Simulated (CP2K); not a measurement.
# CH4ClFSSn (SMILES [CH3][Sn]([F])([SH])[Cl]) at PM6

Aim: the energy change on altering one bond length of CH4ClFSSn at PM6, from 2 runs. 

The results are computed with CP2K 2026.2.

5 further runs of the same task are left out: 2 that didn't finish, 3 set aside as unsound or not needed.

### Step 1. The molecule

The species is CH4ClFSSn (9 atoms), meant as a singlet with charge 0. As SMILES, `[CH3][Sn]([F])([SH])[Cl]`. The shape comes from a force field and isn't a relaxed structure. This is one conformer, not always the lowest.

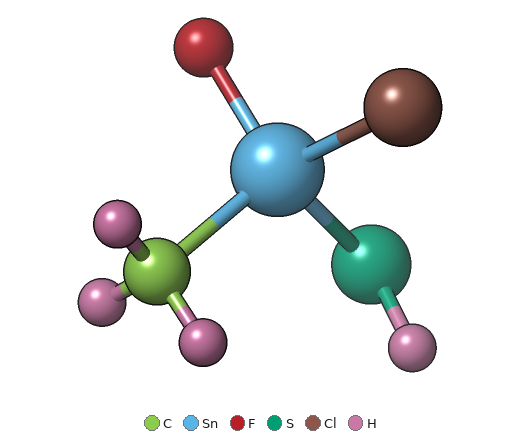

The structure, seen from a chosen angle (carbon green, tin blue, fluorine red, sulfur teal, chlorine brown, hydrogen pink).

### Step 2. Energy and gradient at PM6

Contents of molecule.xyz:

```xyz
9

C     -0.362900    -0.905300    -0.991900
Sn     0.701800     0.442200     0.276000
F      2.537900    -0.096900     0.277200
S     -0.116700     0.333300     2.512100
Cl     0.534400     2.647200    -0.536500
H     -0.330400    -1.885900    -0.631500
H     -1.449600    -0.547800    -1.003300
H      0.033500    -0.786000    -2.041000
H     -1.459500     0.752900     2.121900
```

Contents of run.py:

```python
import numpy as np
from ase.io import read
from ase.calculators.cp2k import CP2K

atoms = read("molecule.xyz")
atoms.set_cell([16.0, 16.5, 16.6])
atoms.center()
inp = """
&FORCE_EVAL
  METHOD QS
  &DFT
    # Quickstep
    &QS
      METHOD PM6
      EPS_DEFAULT 1.0E-10
      &SE
        &COULOMB
          CUTOFF [angstrom] 50
          RC_RANGE [angstrom] 0
        &END COULOMB
        &EXCHANGE
          CUTOFF [angstrom] 50
          RC_RANGE [angstrom] 0
        &END EXCHANGE
      &END SE
    &END QS
    &POISSON
      PERIODIC NONE
      POISSON_SOLVER ANALYTIC
    &END POISSON
    # SCF settings
    &SCF
      SCF_GUESS ATOMIC
      EPS_SCF 1.0E-07
      MAX_SCF 80
      ADDED_MOS 2
      &DIAGONALIZATION
        ALGORITHM STANDARD
      &END DIAGONALIZATION
      &MIXING
        METHOD DIRECT_P_MIXING
        ALPHA 0.4
      &END MIXING
    &END SCF
    # extra output
    &PRINT
      &MOMENTS
        PERIODIC F
        REFERENCE COM
        MAX_MOMENT 1
      &END MOMENTS
      &MO ON
        ENERGIES T
        OCCUPATION_NUMBERS T
        NDIGITS 6
        &EACH
          QS_SCF 0
        &END EACH
        ADD_LAST NUMERIC
      &END MO
      &HIRSHFELD OFF
      &END HIRSHFELD
    &END PRINT
  &END DFT
  &SUBSYS
  &END SUBSYS
&END FORCE_EVAL
"""
cp2k = CP2K(command="cp2k.psmp -s", label="qs", inp=inp, basis_set=None, basis_set_file=None, potential_file=None, pseudo_potential=None, xc=None, cutoff=None, max_scf=None, charge=None, uks=False,
            force_eval_method=None, print_level="LOW", poisson_solver=None, stress_tensor=False)
atoms.calc = cp2k
e = atoms.get_potential_energy()
f = atoms.get_forces()
print(f"energy = {e:.6f} eV")
print("forces (eV/angstrom):")
for s, v in zip(atoms.get_chemical_symbols(), f):
    print(f"{s:2s} {v[0]:10.5f} {v[1]:10.5f} {v[2]:10.5f}")
```

Started as:

```sh
$ OMP_NUM_THREADS=1 python run.py
```

The program printed:

```text
energy = -1153.192628 eV
forces (eV/angstrom):
C    -0.85754    2.24555   -0.82813
Sn   -1.26694    0.12743   -0.62644
F     1.37474   -0.24703    0.01385
S    -2.12573    0.67226   -0.24589
Cl    0.08074   -0.26559    0.06906
H     0.12211   -0.93177    0.10445
H     1.14595   -0.58709   -0.13638
H    -0.37122   -0.41188    0.89693
H     1.89788   -0.60188    0.75255
```

qs.out:

```text
CP2K| version string:                                       CP2K version 2026.2
 CP2K| Input file name                                                    qs.inp

[... 19 lines left out ...]
 *** WARNING in qs_kind_types.F:2264 :: Information provided in the input ***
[... 8 lines left out ...]
 *** WARNING in qs_kind_types.F:2264 :: Information provided in the input ***
[... 92 lines left out ...]
  *** SCF run converged in    31 steps ***
[... 23 lines left out ...]
 SE_DIPOLE| Dipole type                                             non-periodic
[... 2 lines left out ...]
 SE_DIPOLE| Derivative [a.u.]       0.00000000       0.00000000       0.00000000
[... 27 lines left out ...]
 -------------------------------------------------------------------------------
```

Run time: 1.4 s. Hardware: 1 thread of Arm Neoverse N1, shared host; peak memory 0.14 GiB.

### Step 3. The distorted shape at the same level

Contents of molecule.xyz:

```xyz
9

C     -0.228654    -0.947249    -0.952890
Sn     0.836046     0.400251     0.315010
F      2.672146    -0.138849     0.316210
S      0.017546     0.291351     2.551110
Cl     0.668646     2.605251    -0.497490
H     -0.196154    -1.927849    -0.592490
H     -1.315354    -0.589749    -0.964290
H      0.167746    -0.827949    -2.001990
H     -1.459500     0.752900     2.121900
```

Contents of job.py:

```python
import numpy as np
from ase.io import read
from ase.calculators.cp2k import CP2K

atoms = read("molecule.xyz")
atoms.set_cell([16.1, 16.5, 16.6])
atoms.center()
inp = """
&FORCE_EVAL
  METHOD QUICKSTEP
  &DFT
    &QS
      METHOD PM6
      EPS_DEFAULT 1.0E-10
      &SE
        &COULOMB
          CUTOFF [angstrom] 50
          RC_RANGE [angstrom] 0
        &END COULOMB
        &EXCHANGE
          CUTOFF [angstrom] 50
          RC_RANGE [angstrom] 0
        &END EXCHANGE
      &END SE
    &END QS
    ! isolated system
    &POISSON
      PERIODIC NONE
      POISSON_SOLVER ANALYTIC
    &END POISSON
    &SCF
      SCF_GUESS ATOMIC
      EPS_SCF 1.0E-07
      MAX_SCF 80
      ADDED_MOS 2
      &DIAGONALIZATION
        ALGORITHM STANDARD
      &END DIAGONALIZATION
      &MIXING
        METHOD DIRECT_P_MIXING
        ALPHA 0.4
      &END MIXING
    &END SCF
    &PRINT
      &MOMENTS
        PERIODIC F
        REFERENCE COM
        MAX_MOMENT 1
      &END MOMENTS
      &MO ON
        ENERGIES T
        OCCUPATION_NUMBERS T
        NDIGITS 6
        &EACH
          QS_SCF 0
        &END EACH
        ADD_LAST NUMERIC
      &END MO
      &HIRSHFELD OFF
      &END HIRSHFELD
    &END PRINT
  &END DFT
  &SUBSYS
  &END SUBSYS
&END FORCE_EVAL
"""
calc = CP2K(command="cp2k.psmp -s", label="calc", inp=inp, basis_set=None, basis_set_file=None, potential_file=None, pseudo_potential=None, xc=None, cutoff=None, max_scf=None, charge=None, uks=False,
            force_eval_method=None, print_level="LOW", poisson_solver=None, stress_tensor=False)
atoms.calc = calc
print("E / eV:", round(atoms.get_potential_energy(), 6))
forces = atoms.get_forces()
print(np.array2string(forces, precision=5, suppress_small=True))
print("largest force / (eV/A): %.4f" % np.linalg.norm(forces, axis=1).max())
```

Started as:

```sh
$ OMP_NUM_THREADS=1 python job.py
```

The program printed:

```text
E / eV: -1152.738534
[[-0.86998  2.25068 -0.83614]
 [-1.31678  0.11453 -0.50822]
 [ 1.37646 -0.24682  0.00647]
 [-3.71444  1.17639 -0.76056]
 [ 0.07373 -0.25628  0.06346]
 [ 0.12467 -0.9304   0.10595]
 [ 1.15142 -0.58996 -0.13767]
 [-0.37076 -0.41307  0.89839]
 [ 3.54568 -1.10507  1.16833]]
largest force / (eV/A): 3.9698
```

calc.out:

```text
CP2K| version string:                                       CP2K version 2026.2
 CP2K| Input file name                                                  calc.inp

[... 19 lines left out ...]
 *** WARNING in qs_kind_types.F:2264 :: Information provided in the input ***
[... 8 lines left out ...]
 *** WARNING in qs_kind_types.F:2264 :: Information provided in the input ***
[... 92 lines left out ...]
  *** SCF run converged in    31 steps ***
[... 23 lines left out ...]
 SE_DIPOLE| Dipole type                                             non-periodic
[... 2 lines left out ...]
 SE_DIPOLE| Derivative [a.u.]       0.00000000       0.00000000       0.00000000
[... 27 lines left out ...]
 -------------------------------------------------------------------------------
```

It took 1.3 s on 1 thread of Arm Neoverse N1, shared host; peak memory 0.14 GiB.

### Step 4. Results

Level: PM6.

| quantity | value |
| --- | --- |
| first shape: total energy | -42.37905 Eh |
| first shape: dipole moment | 3.74 D |
| first shape: HOMO energy | -10.08 eV |
| first shape: LUMO energy | -1.72 eV |
| first shape: HOMO–LUMO gap | 8.36 eV |
| first shape: heat of formation | -99.6 kcal/mol |
| distorted shape: total energy | -42.36236 Eh |
| distorted shape: dipole moment | 3.98 D |
| distorted shape: HOMO energy | -10.05 eV |
| distorted shape: LUMO energy | -1.69 eV |
| distorted shape: HOMO–LUMO gap | 8.36 eV |
| distorted shape: heat of formation | -89.1 kcal/mol |
| energy change with the S4–H9 bond stretched from 1.460 to 1.606 Å | 0.454 eV |

With the S4–H9 bond stretched from 1.460 to 1.606 Å the energy rises by 0.45 eV (10.5 kcal/mol). The first shape isn't relaxed at this level, so the change isn't measured from a minimum.
